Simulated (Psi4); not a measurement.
**Run report: ZnHCl, excited-state calculation**

ZnHCl, SMILES [Cl][ZnH], computed with TDDFT (CAM-B3LYP)/def2-SVP, RKS (Psi4 1.11).

The geometry was optimised with CAM-B3LYP/def2-SVP.

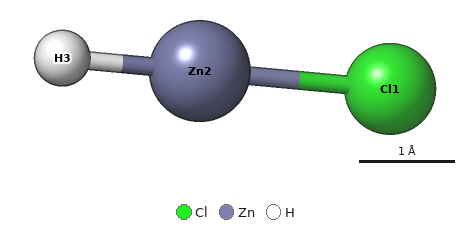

Figure 1. The structure (ball-and-stick view, seen at a tilt; atoms are numbered from 1 in the order of the input). Sticks mark near contacts.

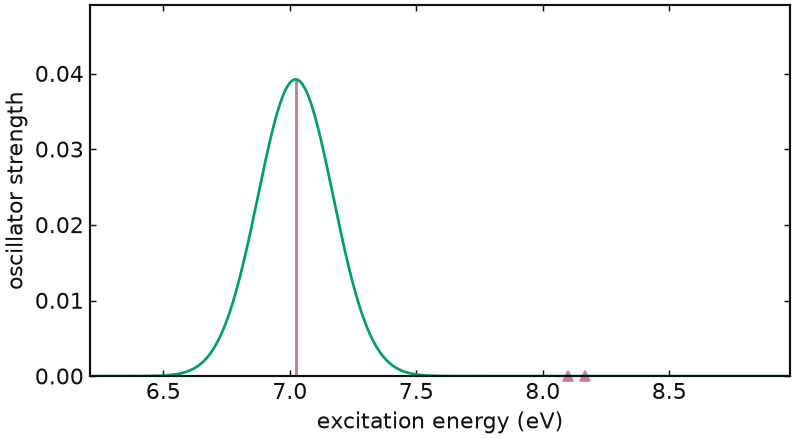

Figure 2. Computed excitations as sticks (degenerate states added up, dark ones marked on the axis), with a Gaussian envelope of 0.35 eV full width at half maximum, scaled to the tallest. Of the 4 states the lowest lies at 7.02 eV (f = 0.020); the strongest line is at 7.02 eV, or 177 nm (f = 0.039, summed over 2 states that lie within 0.004 eV).

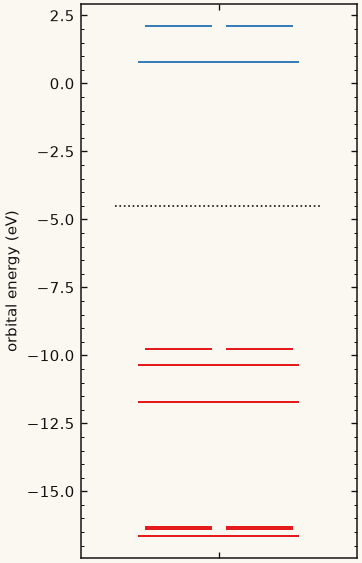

Figure 3. Orbital energies near the frontier; the dotted line parts filled from empty levels, and levels within 0.02 eV of each other stand side by side. Highest filled −9.77 eV, lowest empty 0.77 eV, 10.54 eV apart.

The input and output of the run follow.

Input (calc.py):
```python
import psi4

psi4.set_memory(1600000000)
psi4.set_num_threads(1)
psi4.core.set_output_file('clhzn.out', False)

with open('clhzn.xyz') as f:
    atoms = ''.join(f.readlines()[2:])
m = psi4.geometry('0 1\n' + atoms + 'symmetry c1')

options = {'basis': 'def2-SVP', 'save_jk': True}
psi4.set_options(options)

from psi4.driver.procrouting.response.scf_response import tdscf_excitations
e_tot, wfn = psi4.energy('cam-b3lyp', molecule=m, return_wfn=True)
states = tdscf_excitations(wfn, states=4, tda=False)
for k, s in enumerate(states, 1):
    print(f"root {k}: {s['EXCITATION ENERGY'] * 27.211386:.4f} eV  f = {s['OSCILLATOR STRENGTH (LEN)']:.4f}  {s['SYMMETRY']}")
print(f'cam-b3lyp energy: {e_tot:.10f} Eh')
```

File clhzn.xyz:
```
3
ClHZn
Cl    -0.184867    -0.205275     1.451590
Zn     0.773059    -0.166016    -0.419411
H      1.464965    -0.137676    -1.769824
```

Command:
```bash
python calc.py
```

The program's output:
```
=> Loading Basis Set <=

    Name: DEF2-SVP
    Role: ORBITAL
    Keyword: BASIS

         ---------------------------------------------------------
                                   SCF
                              RKS Reference
                        1 Threads,   1525 MiB Core
         ---------------------------------------------------------

  ==> Geometry <==

    Molecular point group: c1
    Full point group: C1

    Geometry (in Angstrom), charge = 0, multiplicity = 1:

       Center              X                  Y                   Z               Mass
    ------------   -----------------  -----------------  -----------------  -----------------
         CL          -0.000004609439     0.000000167456     1.381788199694    34.968852682000
         ZN          -0.000004609439     0.000000167456    -0.720545796739    63.929142010000
         H            0.000452324805    -0.000016432433    -2.238159756196     1.007825032230

  Running in c1 symmetry.

  Rotational constants: A = 84948709.72718  B =      0.16054  C =      0.16054 [cm^-1]
  Rotational constants: A = 2546698249303.93262  B =   4812.80936  C =   4812.80935 [MHz]
  Nuclear repulsion =  141.317619064058249

  Charge       = 0
  Multiplicity = 1
  Electrons    = 48
  Nalpha       = 24
  Nbeta        = 24

  ==> Algorithm <==

  SCF Algorithm Type is DF.
  DIIS enabled.
  MOM disabled.
  Fractional occupation disabled.
  Guess Type is SAD.
  Energy threshold   = 1.00e-06
  Density threshold  = 1.00e-06
  Integral threshold = 1.00e-12

  ==> Primary Basis <==

  Basis Set: DEF2-SVP
    Blend: DEF2-SVP
    Number of shells: 22
    Number of basis functions: 54
    Number of Cartesian functions: 60
    Spherical Harmonics?: true
    Max angular momentum: 3

  ==> DFT Potential <==

   => LibXC <=

    Version 7.1.2

   => Composite Functional: CAM-B3LYP <=

    CAM-B3LYP Hyb-GGA Exchange-Correlation Functional

    Deriv               =              1
    GGA                 =           TRUE
    Meta                =          FALSE

    Exchange Hybrid     =           TRUE
    MP2 Hybrid          =          FALSE

   => Exchange Functionals <=

    0.3500         Becke 88 [omega = 0.3300]
    0.4600   Short-range recipe for B88 functional - erf [omega = 0.3300]

   => Exact (HF) Exchange <=

    0.4600            HF,LR [omega = 0.3300]
    0.1900               HF

   => Correlation Functionals <=

    0.1900   Vosko, Wilk & Nusair (VWN5)
    0.8100   Lee, Yang & Parr

   => LibXC Density Thresholds  <==

    XC_HYB_GGA_XC_CAM_B3LYP:  1.00E-14

   => Molecular Quadrature <=

    Radial Scheme          =       TREUTLER
    Pruning Scheme         =           NONE
    Nuclear Scheme         =       TREUTLER

    Blocking Scheme        =         OCTREE
    BS radius alpha        =              1
    Pruning alpha          =              1
    Radial Points          =             75
    Spherical Points       =            302
    Total Points           =          65161
    Total Blocks           =            560
    Max Points             =            256
    Max Functions          =             54
    Weights Tolerance      =       1.00E-15

   => Loading Basis Set <=

    Name: (DEF2-SVP AUX)
    Role: JKFIT
    Keyword: DF_BASIS_SCF

  ==> Integral Setup <==

  DFHelper Memory: AOs need 0.028 GiB; user supplied 1.044 GiB.
  SCF_SUBTYPE=INCORE selected. In-core MEM_DF algorithm will be used.
  Using in-core AOs.

  ==> MemDFJK: Density-Fitted J/K Matrices <==

    J tasked:                   Yes
    K tasked:                   Yes
    wK tasked:                  Yes
    Omega:                3.300E-01
    Memory [MiB]:              1069
    Algorithm:                 Core
    Schwarz Cutoff:           1E-12
    Mask sparsity (%):       3.0864
    Fitting Condition:        1E-10

   => Auxiliary Basis Set <=

  Basis Set: (DEF2-SVP AUX)
    Blend: DEF2-UNIVERSAL-JKFIT
    Number of shells: 102
    Number of basis functions: 410
    Number of Cartesian functions: 552
    Spherical Harmonics?: true
    Max angular momentum: 6

  Cached 100.0% of DFT collocation blocks in 0.073 [GiB].

  Minimum eigenvalue in the overlap matrix is 4.6216563172E-02.
  Reciprocal condition number of the overlap matrix is 1.4681643866E-02.
    Using symmetric orthogonalization.

  ==> Pre-Iterations <==

  SCF Guess: Superposition of Atomic Densities via on-the-fly atomic UHF (no occupation information).

   -------------------------
    Irrep   Nso     Nmo
   -------------------------
     A         54      54
   -------------------------
    Total      54      54
   -------------------------

  ==> Iterations <==

                           Total Energy        Delta E     RMS |[F,P]|

   @DF-RKS iter SAD: -2236.56239081672720   -2.23656e+03   0.00000e+00
   @DF-RKS iter   1: -2238.12857786987479   -1.56619e+00   4.14655e-02 DIIS/ADIIS
   @DF-RKS iter   2: -2208.72904008534715    2.93995e+01   9.53296e-02 DIIS/ADIIS
   @DF-RKS iter   3: -2239.03203042195810   -3.03030e+01   3.84945e-02 DIIS/ADIIS
   @DF-RKS iter   4: -2239.94673013852935   -9.14700e-01   2.56191e-03 DIIS/ADIIS
   @DF-RKS iter   5: -2239.95153227434912   -4.80214e-03   5.50022e-04 DIIS/ADIIS
   @DF-RKS iter   6: -2239.95205509405650   -5.22820e-04   1.38246e-04 DIIS/ADIIS
   @DF-RKS iter   7: -2239.95208242665012   -2.73326e-05   2.13208e-05 DIIS
   @DF-RKS iter   8: -2239.95208357337287   -1.14672e-06   1.52016e-05 DIIS
   @DF-RKS iter   9: -2239.95208379314045   -2.19768e-07   4.11715e-06 DIIS
   @DF-RKS iter  10: -2239.95208380618942   -1.30490e-08   3.38332e-07 DIIS
  Energy and wave function converged.

  ==> Post-Iterations <==

   Electrons on quadrature grid:
      Ntotal   =   47.9999966171 ; deviation = -3.383e-06

    Orbital Energies [Eh]
    ---------------------

    Doubly Occupied:

       1A   -347.377977     2A   -101.532517     3A    -42.333777
       4A    -37.328512     5A    -37.328512     6A    -37.327058
       7A     -9.487848     8A     -7.254821     9A     -7.249463
      10A     -7.249463    11A     -4.931971    12A     -3.326013
      13A     -3.326013    14A     -3.324256    15A     -0.858075
      16A     -0.611993    17A     -0.601542    18A     -0.601542
      19A     -0.600096    20A     -0.600092    21A     -0.430946
      22A     -0.380970    23A     -0.358930    24A     -0.358930

    Virtual:

      25A      0.028410    26A      0.077749    27A      0.077749
      28A      0.114661    29A      0.335681    30A      0.541386
      31A      0.685644    32A      0.843936    33A      0.843936
      34A      0.858048    35A      0.881580    36A      0.881589
      37A      0.965826    38A      0.965826    39A      1.229051
      40A      1.299271    41A      1.299271    42A      1.358183
      43A      1.358184    44A      1.665145    45A      1.747518
      46A      1.747518    47A      2.323725    48A      6.561994
      49A      6.561994    50A      6.564374    51A      6.564381
      52A      6.568718    53A      6.568718    54A      6.616987

    Final Occupation by Irrep:
              A
    DOCC [    24 ]
    NA   [    24 ]
    NB   [    24 ]

  @DF-RKS Final Energy: -2239.95208380618942

   => Energetics <=

    Nuclear Repulsion Energy =            141.3176190640582490
    One-Electron Energy =               -3399.4562059348691037
    Two-Electron Energy =                1095.6509731810510857
    DFT Exchange-Correlation Energy =     -77.4644701164299363
    Empirical Dispersion Energy =           0.0000000000000000
    VV10 Nonlocal Energy =                  0.0000000000000000
    Total Energy =                      -2239.9520838061894210

Computation Completed

Properties will be evaluated at   0.000000,   0.000000,   0.000000 [a0]

Properties computed using the SCF density matrix

 Multipole Moments:

 ------------------------------------------------------------------------------------
     Multipole            Electronic (a.u.)      Nuclear  (a.u.)        Total (a.u.)
 ------------------------------------------------------------------------------------

 L = 1.  Multiply by 2.5417464519 to convert [e a0] to [Debye]
 Dipole X            :         -0.0007016            0.0004454           -0.0002562
 Dipole Y            :          0.0000255           -0.0000162            0.0000093
 Dipole Z            :         -0.0370111           -0.6881140           -0.7251251
 Magnitude           :                                                    0.7251252

 ------------------------------------------------------------------------------------

	total time  =          4 seconds =       0.07 minutes

******************************************************************************************
**********                               WARNING                                **********
**********       The names of excited state variables changed between 1.5       **********
**********     and 1.6. For a quick solution, remove the symmetry specifier     **********
**********   from the variable name. For full details, see 'Notes on Psivars'   **********
**********                        in the documentation.                         **********
******************************************************************************************

         ---------------------------------------------------------
                         TDSCF excitation energies
         ---------------------------------------------------------

  ==> Options <==

     Residual threshold  : 1.0000e-04
     Initial guess       : denominators
     Reference           : RHF
     Solver type         : RPA (Hamiltonian)

  ==> Requested Excitations <==

      4 singlet states with A symmetry

  ==> Seeking the lowest 4 singlet states with A symmetry

                        Generalized Hamiltonian Solver

  ==> Options <==

    Max number of iterations        = 60
    Eigenvector tolerance           = 1.0000e-04
    Max number of expansion vectors = 800

  => Iterations <=
                              Max[D[value]]     Max[|R|]   # vectors
  HamiltonianSolver iter   1:   3.00991e-01  9.85154e-02     16
  HamiltonianSolver iter   2:   3.29536e-03  1.63976e-02     24
  HamiltonianSolver iter   3:   7.29601e-05  3.36656e-03     32
  HamiltonianSolver iter   4:   1.79461e-06  6.99905e-04     40
  HamiltonianSolver iter   5:   5.54326e-08  1.23501e-04     46
  HamiltonianSolver iter   6:   1.67108e-09  9.02881e-05     50      Converged

******************************************************************************************
**********                               WARNING                                **********
**********  Length-gauge rotatory strengths are **NOT** gauge-origin invariant  **********
******************************************************************************************

                                    Excitation Energy         Total Energy        Oscillator Strength             Rotatory Strength
     #   Sym: GS->ES (Trans)        au              eV              au          au (length)    au (velocity)    au (length)    au (velocity)
    ---- -------------------- --------------- --------------- --------------- --------------- --------------- --------------- ---------------
     1        A->A (1 A)       0.25808         7.02277        -2239.69400      0.0196          0.0550         -0.0000         -0.0000
     2        A->A (1 A)       0.25808         7.02277        -2239.69400      0.0196          0.0550          0.0000          0.0000
     3        A->A (1 A)       0.29769         8.10066        -2239.65439      0.0000          0.0000         -0.0000         -0.0000
     4        A->A (1 A)       0.30010         8.16612        -2239.65198      0.0000          0.0000         -0.0000         -0.0000

Contributing excitations and de-excitations
Only contributions with abs(coeff) > 1.00e-01 will be printed:

Excited State    1 (1 A):   0.25808 au   176.55 nm f = 0.0196
  Sums of squares: Xssq =  1.000636e+00; Yssq =  6.364693e-04; Xssq - Yssq =  1.000000e+00
     23a  ->  25a     0.984835 (96.990%)
     23a  ->  28a     0.140039 ( 1.961%)

Excited State    2 (1 A):   0.25808 au   176.55 nm f = 0.0196
  Sums of squares: Xssq =  1.000636e+00; Yssq =  6.364828e-04; Xssq - Yssq =  1.000000e+00
     24a  ->  25a    -0.984835 (96.990%)
     24a  ->  28a    -0.140038 ( 1.961%)

Excited State    3 (1 A):   0.29769 au   153.05 nm f = 0.0000
  Sums of squares: Xssq =  1.000109e+00; Yssq =  1.087751e-04; Xssq - Yssq =  1.000000e+00
     23a  ->  27a    -0.706331 (49.890%)
     24a  ->  26a     0.706338 (49.891%)

Excited State    4 (1 A):   0.30010 au   151.83 nm f = 0.0000
  Sums of squares: Xssq =  1.000050e+00; Yssq =  4.950635e-05; Xssq - Yssq =  1.000000e+00
     23a  ->  27a    -0.706278 (49.883%)
     24a  ->  26a    -0.706271 (49.882%)

******************************************************************************************
**********                               WARNING                                **********
**********       The names of excited state variables changed between 1.5       **********
**********     and 1.6. For a quick solution, remove the symmetry specifier     **********
**********   from the variable name. For full details, see 'Notes on Psivars'   **********
**********                        in the documentation.                         **********
******************************************************************************************
```

Summary:

| quantity | value |
| --- | --- |
| outcome | converged |
| total energy | −2239.952084 hartree |
| basis functions | 54 |
| HOMO | −9.77 eV |
| LUMO | 0.77 eV |
| dipole moment | 1.84 D |
| lowest excitation | 7.02 eV |
| hardware | 1 thread of Intel Xeon @ 2.50GHz (Skylake/Cascade Lake), 128 GiB of memory available, shared host |
| wall time | 14 s |
| peak memory | 0.32 GiB |
